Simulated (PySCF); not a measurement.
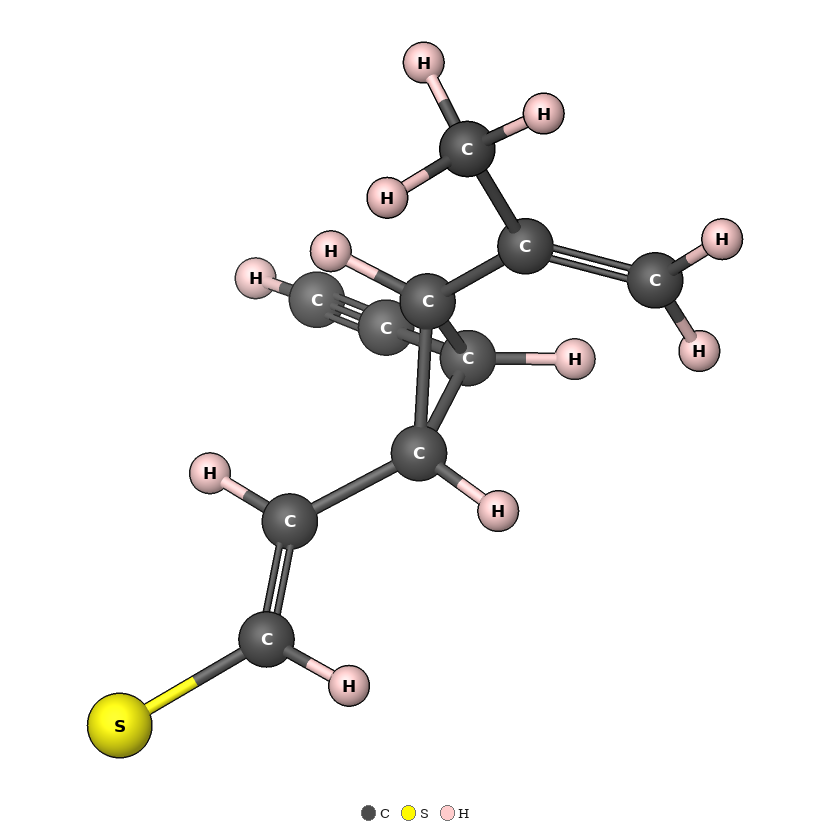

The species has charge −1 and is a spin singlet. The computed structure is the end point of a GFN2-xTB optimisation. No frequency run is at hand to confirm it as a minimum. Properties computed with PBE0/pcSseg-1, gas phase (PySCF 2.14.0).

Q: Estimate the HOMO energy (Kohn–Sham orbital).

A: −0.21 eV.

Timing: the PBE0/pcSseg-1 NMR shielding run behind this (22 atoms in its input) took 90 s of wall time on one thread of Arm Neoverse V1, with a peak memory of 1.1 GiB. The host was shared with other jobs, which can slow a run.
